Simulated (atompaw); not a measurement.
**A PAW (atompaw) potential for mercury, from input to tests**

Aim: build the potential from the settings below, then test how well it stands in for the atom: scattering, ghost states and the plane-wave cutoff that it needs.

Method: atompaw 4.2.0.5, PBE, scalar-relativistic.

7 further runs of the same task are left out: 7 set aside as unsound or not needed.

**1. Starting point**

The settings as typed:

* element: mercury (Hg, Z = 80)
* type: PAW
* frozen core: [Kr] 4d10 4f14 5s2
* valence charge: 18
* reference configuration: 5p6 5d10 6s2 6p0
* partial waves: 6s (bound): rc 2.25 bohr; 6s channel at -0.15 Ry: rc 2.25 bohr; 5p (bound): rc 1.75 bohr; 6p (bound, empty): rc 2.10 bohr; 5d (bound): rc 2.25 bohr; 5d channel at 4.25 Ry: rc 2.25 bohr
* local potential: ultrasoft scheme with l = 3 at 0 Ry, radius 1.90 bohr
* core correction: smooth core density matched at 1.25 bohr
* augmentation charge: sinc compensation charge, radius 1.90 bohr; PAW radius 2.25 bohr; waves and projectors: custom polynom2 7 10 vanderbiltortho

**2. The generation run**

Hg.input

```
Hg 80
GGA-PBE scalarrelativistic loggrid 2001 logderivrange -7 5 301
6 6 5 4 0 0
6 1 0
0 0 0
c
c
c
c
c
v
c
c
c
v
v
c
c
v
c
2
2.25 1.90 1.90 1.25
y
-0.15
n
n
y
4.25
n
custom polynom2 7 10 vanderbiltortho sinc
3 0 ultrasoft
2.25
2.25
1.75
2.10
2.25
2.25
PWSCFOUT
UPFDX 0.0125d0 UPFXMIN -7.d0 UPFZMESH 80.d0
END
```

On the command line:

```sh
atompaw < Hg.input > Hg.log
```

What the program wrote to the file Hg (summary file):

```text
 Completed calculations for Hg (AE)

 Exchange-correlation type: GGA, Perdew-Burke-Ernzerhof

 Radial integration grid is logarithmic 
 r0 =   8.5902065E-05 h =   6.8721652E-03   n =      2001 rmax =   8.0000000E+01

 Scalar relativistic calculation

 AEatom converged in  35 iterations
   nz     =  80.00
   delta  =       1.134943012872E-14

 All Electron Orbital energies:         
  n  l      occupancy      energy
  1  0      2.0000000E+00 -6.1142201E+03
  2  0      2.0000000E+00 -1.0836158E+03
  3  0      2.0000000E+00 -2.5714469E+02
  4  0      2.0000000E+00 -5.6539252E+01
  5  0      2.0000000E+00 -8.6862524E+00
  6  0      2.0000000E+00 -5.0103207E-01
  2  1      6.0000000E+00 -9.3424286E+02
  3  1      6.0000000E+00 -2.1399802E+02
  4  1      6.0000000E+00 -4.2397039E+01
  5  1      6.0000000E+00 -4.8888260E+00
  6  1      0.0000000E+00 -7.6852217E-02
  3  2      1.0000000E+01 -1.6865850E+02
  4  2      1.0000000E+01 -2.5632218E+01
  5  2      1.0000000E+01 -7.2472798E-01
  4  3      1.4000000E+01 -7.0475893E+00

 Total energy
   Total                    :   -39245.42379088815505

 ---
 Completed calculations for Hg (SC)

 Exchange-correlation type: GGA, Perdew-Burke-Ernzerhof

 Radial integration grid is logarithmic 
 r0 =   8.5902065E-05 h =   6.8721652E-03   n =      2001 rmax =   8.0000000E+01

 Scalar relativistic calculation

 SCatom converged in   5 iterations
   nz     =  80.00
   delta  =       1.375573615191E-15

 Valence Electron Orbital energies:         
  n  l      occupancy      energy
   6  0      2.0000000E+00 -5.0103207E-01
   5  1      6.0000000E+00 -4.8888260E+00
   6  1      0.0000000E+00 -7.6852216E-02
   5  2      1.0000000E+01 -7.2472798E-01

 Total energy
   Total                    :   -39245.42379083947162
   Valence                  :     -942.01155819539076

 PAW parameters: 
       lmax =            2
         rc =    2.2599347924361353     
        irc =         1482
   rc_shape =    1.9031772093148120     
    rc_vloc =    1.9031772093148120     
    rc_core =    1.2514452995785732     
   Vloc: Non norm-conserving form with l= 3;e=   0.0000E+00
   Projector type: improved polynomial pseudization + Vanderbilt ortho.
   Sinc^2 compensation charge shape zeroed at   1.9032E+00

 Number of basis functions     6
 No.   n  nodes  l      Energy         Cp coeff         Occ
  1    6    5    0   -0.5010321E+00  0.1133772E+04  0.2000000E+01
  2  999    6    0   -0.1500000E+00  0.3703376E+03  0.0000000E+00
  3    5    3    1   -0.4888826E+01 -0.2512160E+01  0.6000000E+01
  4    6    4    1   -0.7685222E-01  0.6316737E+02  0.0000000E+00
  5    5    2    2   -0.7247280E+00  0.4284951E+01  0.1000000E+02
  6  999    3    2    0.4250000E+01 -0.9953681E+00  0.0000000E+00

 Eigenvalues of overlap operator (in the basis of projectors):
    1        1.15129421E-01
    2        1.05663596E+00
    3        1.71926851E+00
    4        3.11881739E+02
    5        1.02534543E+03
    6        3.82275833E+03

 Orbital leakage outside PAW augmentation regions
   orb  is_core?  %out_of_sphere
   1 0    T           0.00
   2 0    T           0.00
   3 0    T           0.00
   4 0    T           0.00
   5 0    T           0.06
   6 0    F          62.82
   2 1    T           0.00
   3 1    T           0.00
   4 1    T           0.00
   5 1    F           0.50
   6 1    F          92.01
   3 2    T           0.00
   4 2    T           0.00
   5 2    F          11.62
   4 3    T           0.00

 Summary of PAW energies
   Total valence energy     :   -942.01199469242454
   Smooth energy            :     27.66713307068498
   One center               :   -969.67912776310948
   Smooth kinetic           :     32.16557415291567
   Vloc energy              :     -4.61906751485356
   Smooth exch-corr         :    -16.02650557925826
   One-center xc            :   -724.59803014582064
```

Wall time 16 s (1 thread, shared host).

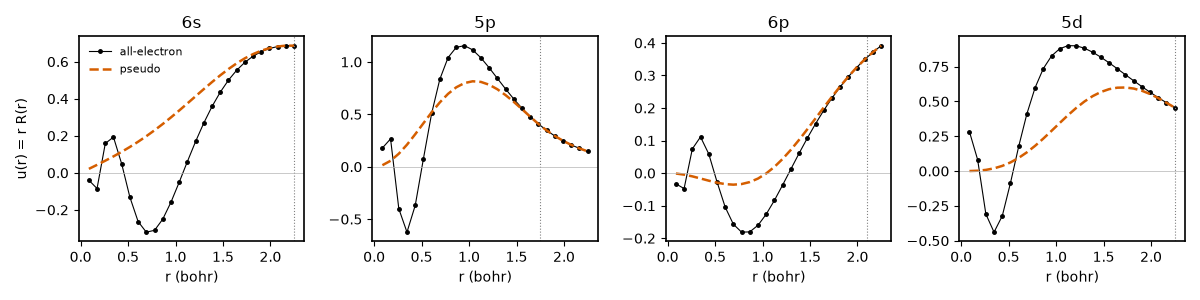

All-electron and pseudo partial waves (6s, 5p, 6p, 5d), with the matching radii dotted. The curves join 26 sampled radii, too few to resolve the innermost nodes.

**3. Scattering by logarithmic derivatives**

Taken from the files of the generation run. The phase is arctan(r·u′/u) with u = r·R, unwrapped, with energies in Ry. A pole is an energy at which the radial function vanishes at the test radius. The pseudo phase is shifted by a multiple of π to meet the all-electron one at the reference energy. Levels narrower than the energy grid can be missing from the poles. The last column is the largest difference on the grid between −1 and +1 Ry.

| channel | radius (bohr) | reference (Ry) | poles AE | poles PS | window around the reference with phases within 0.05 rad (Ry) | largest difference near zero (rad) |
| --- | --- | --- | --- | --- | --- | --- |
| s | 2.26 | -0.50 | 2.77 | 2.75 | the whole range | 0.000 |
| p | 2.26 | -0.08 | -4.80 | -4.80 | the whole range | 0.021 |
| d | 2.26 | -0.72 | -0.16 | -0.15 | the whole range | 0.005 |

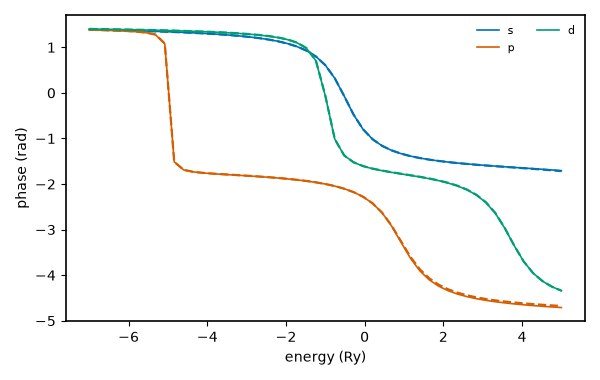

All-electron (solid) and pseudo (dashed) phases against energy.

**4. Cutoff and ghost test in a Bessel basis**

A separate test, outside the generator: the pseudo-atom's Hamiltonian at the reference potential is diagonalised in spherical Bessel functions j_l(qr) that vanish at 20 bohr, with q² up to the cutoff.

All-electron valence levels (Ry): 6s -0.5010, 5p -4.8888, 6p -0.0769, 5d -0.7247. The lowest levels of each channel (Ry) by cutoff; the last column sums, over occupied levels, occupation times the distance from the level at 400 Ry. A positive value at high cutoff is not a bound level.

| cutoff (Ry) | s #1 | s #2 | p #1 | p #2 | d #1 | f #1 | Σ f·Δε (mRy) |
| --- | --- | --- | --- | --- | --- | --- | --- |
| 8 | -1.0524 | -0.4984 | -3.7584 | -0.0573 | -0.3798 | 0.1154 | 10237.2 |
| 15 | -20.4615 | -0.5007 | -4.8413 | -0.0764 | -0.7227 | 0.1154 | 305.9 |
| 25 | -23.2880 | -0.5010 | -4.8884 | -0.0768 | -0.7242 | 0.1154 | 7.5 |
| 40 | -23.3033 | -0.5010 | -4.8886 | -0.0768 | -0.7245 | 0.1154 | 4.1 |
| 50 | -23.3057 | -0.5010 | -4.8886 | -0.0768 | -0.7245 | 0.1154 | 3.3 |
| 70 | -23.3079 | -0.5010 | -4.8887 | -0.0768 | -0.7246 | 0.1154 | 2.2 |
| 100 | -23.3083 | -0.5010 | -4.8887 | -0.0768 | -0.7247 | 0.1154 | 1.3 |
| 110 | -23.3084 | -0.5010 | -4.8887 | -0.0768 | -0.7247 | 0.1154 | 0.8 |
| 140 | -23.3085 | -0.5010 | -4.8887 | -0.0768 | -0.7247 | 0.1154 | 0.6 |
| 400 | -23.3085 | -0.5010 | -4.8888 | -0.0768 | -0.7247 | 0.1154 | 0.0 |

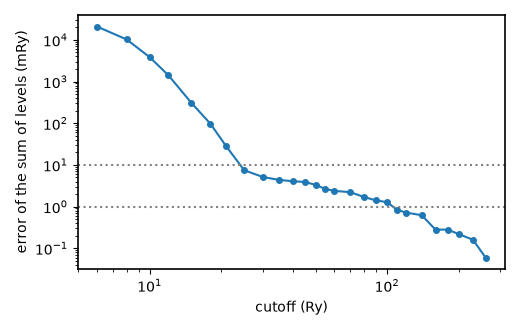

Occupation-weighted error of the valence levels against the cutoff; the dotted lines mark 10 and 1 mRy.

The sum stays within 10 mRy from 25 Ry and within 1 mRy from 110 Ry. The sum leaves out empty levels, which can need more. Ghost test: ghost state, bound below the all-electron valence or empty levels of the same l: s at -317.1 eV.

**5. Summary of results**

| quantity | value |
| --- | --- |
| cutoffs for 10 and 1 mRy, occupied levels | 25 Ry and 110 Ry |
| bound ghosts | s at -317.13 eV |
| largest phase difference near zero energy, channels read | 0.021 rad |
| lowest eigenvalue of the overlap (Bessel basis) | 0.051 (s) |
| share of valence orbitals outside the PAW sphere | 6s 63 %, 5p 0 %, 6p 92 %, 5d 12 % |
| UPF file | written |

**Reading.** It has a bound ghost (s), a state that the atom doesn't have, and that rules the file out. It counts as soft on the atom at that tolerance, with 25 Ry needed at the looser tolerance. The tighter tolerance needs 110 Ry, and converged work needs a cutoff nearer that. Near zero energy the phases of the channels with partial waves agree within 0.021 rad.
